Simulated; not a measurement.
C2H6O3W (SMILES C[O][W]([CH3])(=[O])=[O])

Input file:

```
crystal:
  periodic: [false, false, false]
  atoms:
    - {symbol: C, position_ang: [-0.648703, -0.711836, 2.181751]}
    - {symbol: O, position_ang: [0.073254, -0.307688, 1.046003]}
    - {symbol: W, position_ang: [0.155817, 0.898784, -0.361834]}
    - {symbol: C, position_ang: [0.648275, -0.148882, -2.129711]}
    - {symbol: O, position_ang: [1.382429, 2.070596, -0.166336]}
    - {symbol: O, position_ang: [-1.328521, 1.675721, -0.682335]}
    - {symbol: H, position_ang: [-1.709896, -0.473667, 2.074364]}
    - {symbol: H, position_ang: [-0.531785, -1.790875, 2.301294]}
    - {symbol: H, position_ang: [-0.250505, -0.211600, 3.067589]}
    - {symbol: H, position_ang: [0.713017, 0.540888, -2.974110]}
    - {symbol: H, position_ang: [-0.119076, -0.896989, -2.347496]}
    - {symbol: H, position_ang: [1.615695, -0.644444, -2.009179]}
basis:
  gaussian: {orbitals: def2-TZVPP}
hamiltonian: {xc: pbe0, dispersion: d4}
output: {orbitals: {seedname: orbitals}}
```

Run with:

```sh
dft run in.yaml --threads 4 --pin off --events-out ev --progress --plain --max-ram 11315MiB
```

Geometry: PBE0-D4/def2-TZVP; core potentials replace the inner electrons of W.

All numbers below come from RKS PBE0-D4/def2-TZVPP.

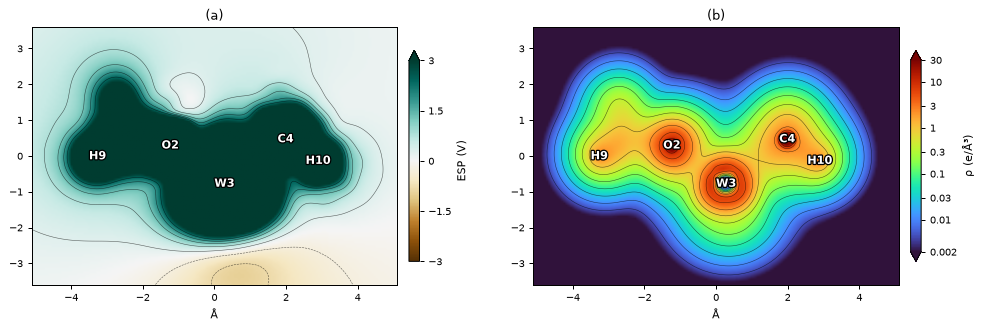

Figure 1. (a) electrostatic potential; (b) electron density on the plane of atoms W3, C4 and H10.

**Interpret the plot.**

- Atoms in the plane: O, W, C and H.
- C–W (2.11 Å): ρ is about 0.93 e/Å³ halfway.
- C–H (1.09 Å): ρ at the midpoint is about 1.9 e/Å³.
- W–O (1.86 Å): ρ is about 1.2 e/Å³ halfway.
- In this plane, outside the dense part of the molecule, the potential is most negative (−1.0 V) near W3.

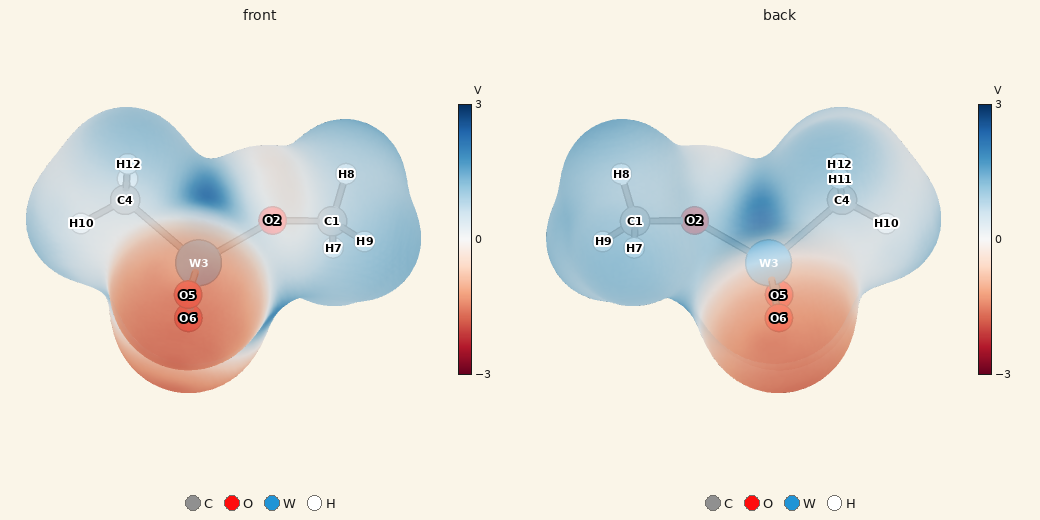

Figure 2. The electrostatic potential painted on the density surface at 0.002 e/bohr³, seen from the front and from behind; red is negative and blue positive.

**Which sites attract a positive test charge, and which a negative one?**

A positive charge is drawn to the negative regions and a negative charge to the positive ones. The most negative region (about −1.6 V) lies over O5, the most positive (about +2.0 V) over W3. O5 is a likely acceptor of a hydrogen bond.

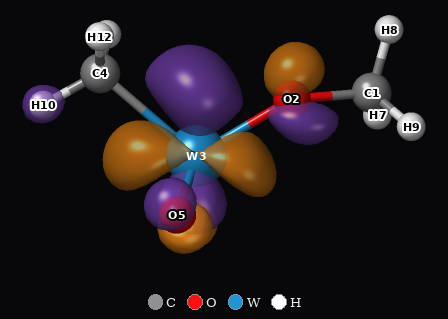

Figure 3. The LUMO at ±0.15 Å⁻³ᐟ² (orange and purple are the two phases), seen across its widest extent.

**What is the character of this orbital?**

It lies mainly on W3 (about 60 %), O2 (about 10 %), O5 (about 5 %) and O6 (about 5 %). Its energy is −1.67 eV.

Run time: the PBE0-D4/def2-TZVPP single point behind this (12 atoms in its input) needed 1.6 s of wall time on 4 threads of AMD EPYC 9R45. The host was shared, and the program was a development build.
